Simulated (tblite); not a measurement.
# Run report: C$_{7}$H$_{13}$ClOSi, geometry relaxation

C$_{7}$H$_{13}$ClOSi, computed with GFN2-xTB geometry optimisation, gas phase (tblite 0.8.0).

It belongs to a series of runs on one base structure; here: H on C replaced by cPr.

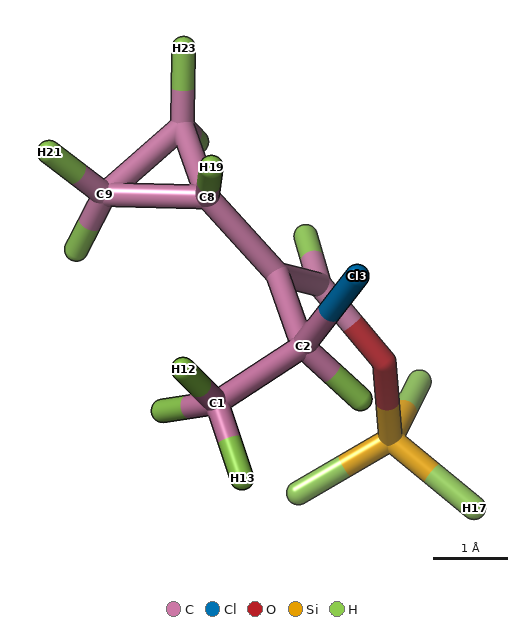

Fig. 1: The starting structure (stick view, seen at a tilt; atoms are numbered from 1 in the order of the input).

**Summary**

| quantity | value |
| --- | --- |
| outcome | converged |
| total energy | −870.4267 eV |
| hardware | 1 CPU thread, shared host |
| wall time | 2 s |
| peak memory | 0.18 GiB |

**Input file**
```
{"job": {"kind": "relax", "xc": "GFN2-xTB", "basis": "xTB"}, "charge": 0, "multiplicity": 1}
C     -0.094800    -2.398000     0.314000
C      0.234000    -1.225400     1.173100
Cl    -0.557800    -1.387400     2.781200
C     -0.232400     0.089900     0.601300
C      0.669800     0.999900     0.355800
O      1.997100     0.711400     0.611300
Si     3.340600     1.051500    -0.396000
C     -1.678700     0.216200     0.395500
C     -2.292300     0.243300    -0.975300
C     -2.120000     1.533600    -0.187400
H     -0.097900    -2.060500    -0.751600
H     -1.050300    -2.902000     0.608500
H      0.734400    -3.139900     0.408500
H      1.338600    -1.203700     1.360000
H      0.426700     1.975600    -0.058800
H      3.484600     2.518900    -0.516600
H      4.559100     0.593800     0.332700
H      3.214700     0.374400    -1.690800
H     -2.358800    -0.274000     1.147300
H     -1.702300     0.166100    -1.884500
H     -3.379300    -0.038600    -1.045500
H     -1.430900     2.226000    -0.689900
H     -3.009100     1.955800     0.345800
```

The first line tells a small driver script what to run in tblite; the rest is the geometry in Å.

Command:
```bash
OMP_NUM_THREADS=1 python <driver script> task.json out
```

**The program's output**
```
step      E/eV     max force
  0    -869.56442    2.198
  1    -869.85331    1.592
  2    -869.99843    0.834
  3    -870.07325    0.641
  4    -870.14037    0.546
  5    -870.17503    0.431
  6    -870.21350    0.355
  7    -870.23175    0.274
  8    -870.24645    0.244
  9    -870.25633    0.212
 10    -870.26513    0.204
 11    -870.27280    0.187
 12    -870.28126    0.223
 13    -870.28895    0.190
 14    -870.29432    0.165
 15    -870.29802    0.152
 16    -870.30134    0.146
 17    -870.30460    0.123
 18    -870.30766    0.118
 19    -870.31051    0.129
 20    -870.31376    0.144
 21    -870.31803    0.199
 22    -870.32292    0.180
 23    -870.32730    0.135
 24    -870.33113    0.148
 25    -870.33496    0.143
 26    -870.33914    0.155
 27    -870.34356    0.142
 28    -870.34769    0.150
 29    -870.35157    0.150
 30    -870.35555    0.122
 31    -870.35938    0.131
 32    -870.36247    0.128
 33    -870.36490    0.107
 34    -870.36734    0.109
 35    -870.37016    0.133
 36    -870.37195    0.164
 37    -870.37491    0.151
 38    -870.37669    0.117
 39    -870.37913    0.103
 40    -870.38040    0.100
 41    -870.38251    0.113
 42    -870.38386    0.099
 43    -870.38527    0.078
 44    -870.38641    0.084
 45    -870.38751    0.074
 46    -870.38848    0.079
 47    -870.38944    0.076
 48    -870.39035    0.063
 49    -870.39118    0.067
 50    -870.39189    0.067
 51    -870.39249    0.079
 52    -870.39316    0.050
 53    -870.39388    0.043
 54    -870.39450    0.051
 55    -870.39505    0.049
 56    -870.39569    0.041
 57    -870.39619    0.045
 58    -870.39660    0.040
 59    -870.39695    0.039
 60    -870.39734    0.043
 61    -870.39771    0.040
 62    -870.39801    0.036
 63    -870.39828    0.036
 64    -870.39854    0.035
 65    -870.39880    0.035
 66    -870.39906    0.037
 67    -870.39933    0.037
 68    -870.39960    0.034
 69    -870.39984    0.030
 70    -870.40002    0.031
 71    -870.40018    0.030
 72    -870.40036    0.031
 73    -870.40058    0.032
 74    -870.40079    0.035
 75    -870.40095    0.028
 76    -870.40105    0.025
 77    -870.40115    0.027
 78    -870.40129    0.031
 79    -870.40145    0.035
 80    -870.40160    0.028
 81    -870.40174    0.026
 82    -870.40190    0.034
 83    -870.40209    0.054
 84    -870.40231    0.054
 85    -870.40254    0.033
 86    -870.40278    0.043
 87    -870.40309    0.053
 88    -870.40355    0.092
 89    -870.40420    0.106
 90    -870.40488    0.075
 91    -870.40544    0.049
 92    -870.40590    0.062
 93    -870.40641    0.086
 94    -870.40701    0.087
 95    -870.40751    0.050
 96    -870.40782    0.043
 97    -870.40801    0.052
 98    -870.40823    0.048
 99    -870.40854    0.030
100    -870.40878    0.028
101    -870.40899    0.042
102    -870.40919    0.037
103    -870.40939    0.027
104    -870.40957    0.027
105    -870.40973    0.031
106    -870.40990    0.035
107    -870.41011    0.040
108    -870.41035    0.035
109    -870.41055    0.030
110    -870.41071    0.027
111    -870.41085    0.026
112    -870.41102    0.034
113    -870.41120    0.029
114    -870.41136    0.026
115    -870.41152    0.030
116    -870.41169    0.040
117    -870.41187    0.038
118    -870.41207    0.027
119    -870.41228    0.028
120    -870.41255    0.040
121    -870.41288    0.049
122    -870.41326    0.041
123    -870.41368    0.043
124    -870.41422    0.047
125    -870.41499    0.070
126    -870.41609    0.109
127    -870.41660    0.126
128    -870.41791    0.066
129    -870.41857    0.048
130    -870.41936    0.047
131    -870.41971    0.056
132    -870.42019    0.048
133    -870.42043    0.024
134    -870.42059    0.025
135    -870.42074    0.032
136    -870.42092    0.038
137    -870.42109    0.029
138    -870.42122    0.022
139    -870.42131    0.022
140    -870.42138    0.019
141    -870.42148    0.016
142    -870.42157    0.019
143    -870.42167    0.020
144    -870.42176    0.020
145    -870.42184    0.020
146    -870.42194    0.019
147    -870.42205    0.021
148    -870.42215    0.021
149    -870.42225    0.021
150    -870.42234    0.021
151    -870.42245    0.023
152    -870.42254    0.020
153    -870.42265    0.024
154    -870.42276    0.021
155    -870.42292    0.029
156    -870.42309    0.029
157    -870.42325    0.022
158    -870.42340    0.025
159    -870.42355    0.027
160    -870.42375    0.032
161    -870.42404    0.039
162    -870.42442    0.042
163    -870.42486    0.041
164    -870.42529    0.047
165    -870.42567    0.043
166    -870.42594    0.034
167    -870.42618    0.028
168    -870.42633    0.028
169    -870.42645    0.022
170    -870.42652    0.016
171    -870.42658    0.012
172    -870.42662    0.011
173    -870.42666    0.009
```

**Trajectory as extended XYZ (Å, eV, eV/Å), 5 of the 174 frames kept, from step=0 to step=173**
```
23
Properties=species:S:1:pos:R:3:forces:R:3 step=0 energy=-869.56442
C    -0.0948   -2.3980    0.3140    0.1320  -1.3590  -0.8820
C     0.2340   -1.2254    1.1731    0.6400   0.5570   0.7080
Cl   -0.5578   -1.3874    2.7812    0.1630  -0.1210   0.1210
C    -0.2324    0.0899    0.6013   -0.6940  -2.0050   0.5730
C     0.6698    0.9999    0.3558    1.8070   0.8230  -0.2570
O     1.9971    0.7114    0.6113    0.9040   0.9120  -1.4140
Si    3.3406    1.0515   -0.3960   -0.5320   0.0170   1.2090
C    -1.6787    0.2162    0.3955   -0.4390   0.3010   0.0900
C    -2.2923    0.2433   -0.9753   -1.5900   0.7310   0.0530
C    -2.1200    1.5336   -0.1874   -1.2520  -0.0170  -0.0290
H    -0.0979   -2.0605   -0.7516   -0.3010  -0.4430   0.7960
H    -1.0503   -2.9020    0.6085    0.7830   0.5830  -0.5190
H     0.7344   -3.1399    0.4085   -0.7880   0.2910  -0.0930
H     1.3386   -1.2037    1.3600   -0.8660   0.1810   0.0330
H     0.4267    1.9756   -0.0588    0.4120  -0.1660   0.1500
H     3.4846    2.5189   -0.5166   -0.2140  -0.2720  -0.1230
H     4.5591    0.5938    0.3327   -0.7400  -0.0290  -0.1100
H     3.2147    0.3744   -1.6908   -0.1350   0.0800   0.1230
H    -2.3588   -0.2740    1.1473    1.0150   0.7130  -0.5780
H    -1.7023    0.1661   -1.8845   -0.2080  -0.2140   0.3420
H    -3.3793   -0.0386   -1.0455    1.4390  -0.2560  -0.1570
H    -1.4309    2.2260   -0.6899   -0.4450  -0.2400   0.9610
H    -3.0091    1.9558    0.3458    0.9080  -0.0660  -0.9970
23
Properties=species:S:1:pos:R:3:forces:R:3 step=43 energy=-870.38527
C    -0.1967   -2.3853    0.2928   -0.0290  -0.0280   0.0020
C     0.2419   -1.2411    1.1931   -0.0040  -0.0360  -0.0220
Cl   -0.4551   -1.4841    2.8360   -0.0100   0.0140  -0.0080
C    -0.1828    0.0925    0.6482    0.0000  -0.0450  -0.0640
C     0.7494    0.9650    0.2633   -0.0140  -0.0060   0.0000
O     2.0690    0.7132    0.3921   -0.0020  -0.0040   0.0330
Si    3.3998    1.1366   -0.4358    0.0130   0.0130  -0.0310
C    -1.6417    0.2799    0.4639    0.0260   0.0180  -0.0110
C    -2.2233    0.2410   -0.9295   -0.0070   0.0260   0.0100
C    -2.2488    1.5118   -0.1401    0.0030  -0.0220  -0.0210
H     0.1431   -2.1883   -0.7233    0.0290  -0.0420   0.0480
H    -1.2804   -2.4707    0.2839    0.0030   0.0010  -0.0070
H     0.2264   -3.3263    0.6371   -0.0140   0.0150  -0.0080
H     1.3235   -1.2549    1.3361    0.0130   0.0190  -0.0070
H     0.5002    1.9279   -0.1635    0.0070  -0.0120  -0.0140
H     3.4614    2.5862   -0.6208    0.0030   0.0360   0.0040
H     4.4080    0.6076    0.4664    0.0020   0.0040   0.0010
H     3.4068    0.5026   -1.7590   -0.0300   0.0020   0.0360
H    -2.2225   -0.2258    1.2271    0.0080   0.0600   0.0030
H    -1.5354    0.1638   -1.7596   -0.0230   0.0480   0.0520
H    -3.1488   -0.2955   -1.0798    0.0150   0.0250  -0.0050
H    -1.6020    2.3207   -0.4432   -0.0290  -0.0530   0.0030
H    -3.1968    1.8502    0.2532    0.0390  -0.0330   0.0060
23
Properties=species:S:1:pos:R:3:forces:R:3 step=86 energy=-870.40278
C    -0.2201   -2.4673    0.3381    0.0110  -0.0050  -0.0060
C     0.2412   -1.2822    1.1709   -0.0060   0.0000  -0.0110
Cl   -0.4463   -1.4268    2.8312   -0.0010  -0.0170   0.0120
C    -0.1675    0.0399    0.5894   -0.0200  -0.0060  -0.0250
C     0.7640    0.9180    0.2186   -0.0020  -0.0040   0.0070
O     2.0839    0.6819    0.3628    0.0080  -0.0120   0.0010
Si    3.3970    1.2078   -0.4375    0.0160   0.0050  -0.0040
C    -1.6227    0.2632    0.4279   -0.0230  -0.0040  -0.0080
C    -2.2411    0.2906   -0.9481   -0.0130   0.0220  -0.0080
C    -2.2152    1.5302   -0.1141   -0.0070   0.0080   0.0090
H     0.2594   -2.4211   -0.6378   -0.0070   0.0100  -0.0100
H    -1.2983   -2.4535    0.1984    0.0220   0.0210   0.0310
H     0.0602   -3.4010    0.8199   -0.0050   0.0070   0.0110
H     1.3250   -1.3008    1.3034   -0.0100  -0.0240   0.0140
H     0.5073    1.8773   -0.2110    0.0220  -0.0090  -0.0200
H     3.3753    2.6662   -0.5666    0.0120   0.0020  -0.0040
H     4.4224    0.7004    0.4576    0.0120   0.0090  -0.0090
H     3.4304    0.6128   -1.7771   -0.0010   0.0170   0.0130
H    -2.2041   -0.2406    1.1906    0.0010  -0.0030   0.0110
H    -1.5745    0.2424   -1.7957    0.0010  -0.0080   0.0060
H    -3.1815   -0.2181   -1.0982    0.0070   0.0060  -0.0080
H    -1.5617    2.3338   -0.4115    0.0000  -0.0070   0.0020
H    -3.1380    1.8740    0.3274   -0.0150  -0.0100  -0.0030
23
Properties=species:S:1:pos:R:3:forces:R:3 step=130 energy=-870.41936
C    -0.2513   -2.5687    0.5304    0.0030   0.0120   0.0070
C     0.2377   -1.2948    1.2012   -0.0080   0.0010  -0.0100
Cl   -0.4242   -1.2218    2.8776   -0.0110  -0.0050  -0.0100
C    -0.1685   -0.0546    0.4590   -0.0260   0.0160   0.0260
C     0.7642    0.7579   -0.0422   -0.0050   0.0060   0.0130
O     2.0851    0.5357    0.1180   -0.0060  -0.0120  -0.0130
Si    3.4144    1.2926   -0.4341    0.0250   0.0100  -0.0220
C    -1.6231    0.1815    0.3076   -0.0230  -0.0150  -0.0380
C    -2.2283    0.4698   -1.0444    0.0060   0.0100   0.0120
C    -2.2114    1.5323    0.0050   -0.0030  -0.0160  -0.0030
H     0.1724   -2.6306   -0.4696    0.0360  -0.0020   0.0020
H    -1.3338   -2.5692    0.4443   -0.0400   0.0000   0.0120
H     0.0525   -3.4430    1.1009    0.0190   0.0150   0.0020
H     1.3225   -1.3125    1.3220    0.0010  -0.0020  -0.0140
H     0.5011    1.6462   -0.6012    0.0070   0.0040  -0.0040
H     3.3187    2.7396   -0.2298   -0.0030  -0.0050   0.0100
H     4.4110    0.6387    0.3954    0.0050  -0.0030   0.0080
H     3.5893    1.0361   -1.8665   -0.0280  -0.0020   0.0040
H    -2.2147   -0.4408    0.9681    0.0170   0.0030  -0.0160
H    -1.5555    0.5709   -1.8828    0.0070  -0.0090   0.0320
H    -3.1685    0.0004   -1.2934    0.0100   0.0180   0.0020
H    -1.5513    2.3763   -0.1142    0.0210  -0.0260  -0.0150
H    -3.1433    1.7847    0.4876   -0.0040   0.0020   0.0150
23
Properties=species:S:1:pos:R:3:forces:R:3 step=173 energy=-870.42666
C    -0.1946   -2.5949    0.6156    0.0050   0.0020   0.0020
C     0.2123   -1.2762    1.2529    0.0010  -0.0010  -0.0060
Cl   -0.5433   -1.1573    2.8855   -0.0030   0.0000  -0.0030
C    -0.1900   -0.0816    0.4390   -0.0070   0.0000   0.0030
C     0.7463    0.7111   -0.0874   -0.0020  -0.0010   0.0040
O     2.0677    0.4936    0.0821    0.0030  -0.0080  -0.0010
Si    3.3773    1.2847   -0.4739    0.0020   0.0080   0.0030
C    -1.6404    0.1460    0.2458   -0.0050   0.0040  -0.0020
C    -2.1877    0.5631   -1.0950    0.0040  -0.0010   0.0070
C    -2.2072    1.5260    0.0452    0.0010  -0.0040   0.0020
H     0.2955   -2.6886   -0.3515    0.0020   0.0040   0.0030
H    -1.2705   -2.6395    0.4676    0.0040  -0.0010   0.0000
H     0.1065   -3.4277    1.2464   -0.0020  -0.0020   0.0000
H     1.2897   -1.2519    1.4288    0.0020  -0.0010   0.0000
H     0.4865    1.5706   -0.6908    0.0000   0.0040  -0.0050
H     3.3661    2.6829   -0.0376   -0.0030  -0.0060  -0.0020
H     4.4104    0.4779    0.1506   -0.0030  -0.0080   0.0000
H     3.3999    1.2523   -1.9388    0.0040   0.0020   0.0010
H    -2.2543   -0.5315    0.8249    0.0070   0.0040  -0.0030
H    -1.4778    0.7271   -1.8909   -0.0070   0.0010  -0.0030
H    -3.1206    0.1305   -1.4234    0.0000   0.0010   0.0040
H    -1.5224    2.3589    0.0326   -0.0020   0.0030  -0.0070
H    -3.1542    1.7517    0.5112   -0.0020  -0.0020   0.0010
```

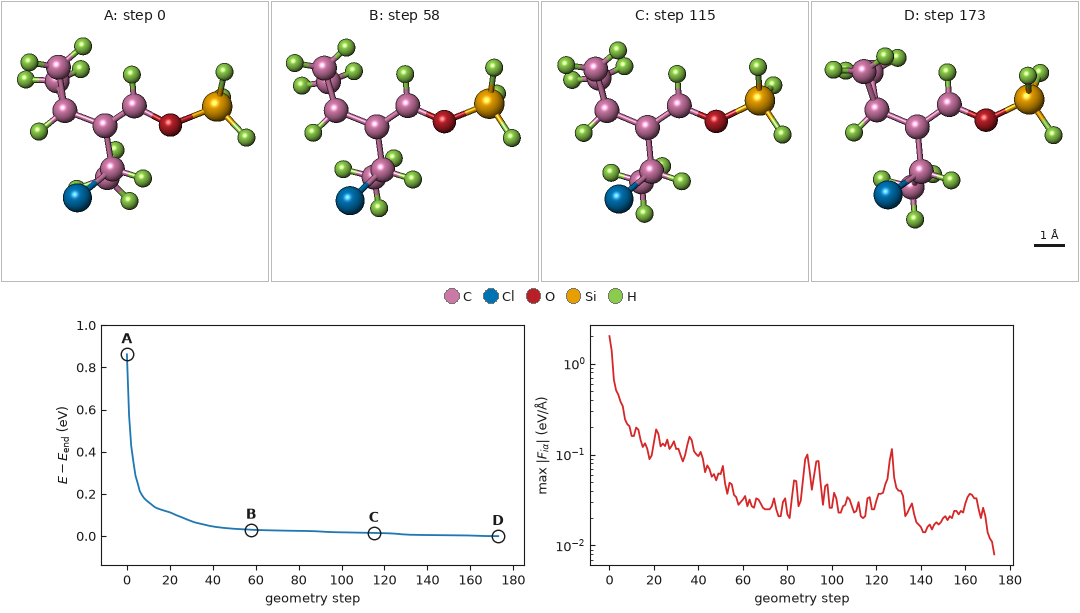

Fig. 2: Frames of the relaxation (ball-and-stick view, seen at a tilt) above the curves, on which the letters mark them (steps are counted from 0).

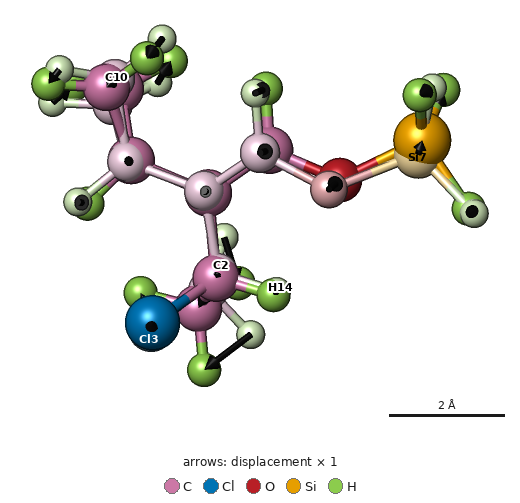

Fig. 3: Start (faint) and end (solid) with the displacements as black arrows, at true length (ball-and-stick view, seen at a tilt). The two geometries are laid on each other by the best rigid fit. The largest move after the best rigid fit is that of H13, 1.08 Å. By element the largest moves are H 1.08 Å, O 0.59 Å, C 0.54 Å, Si 0.26 Å, Cl 0.26 Å. Among the contacts that change: O6–Si7 1.713 → 1.628 Å, C8–H19 1.126 → 1.082 Å, C10–H23 1.119 → 1.079 Å, Si7–H17 1.492 → 1.452 Å. Among the angles that change: H16–Si7–H17 105.3° → 114.1°, O6–Si7–H17 107.0° → 98.9°, C10–C9–H21 110.7° → 118.7°. The energy falls by 0.862 eV in 173 geometry steps. The largest force component goes from 2 to 0.008 eV/Å. (Atoms are counted from 1 in the order of the input.)

Hardware: one thread of Arm Neoverse V1. The machine was shared with other jobs.
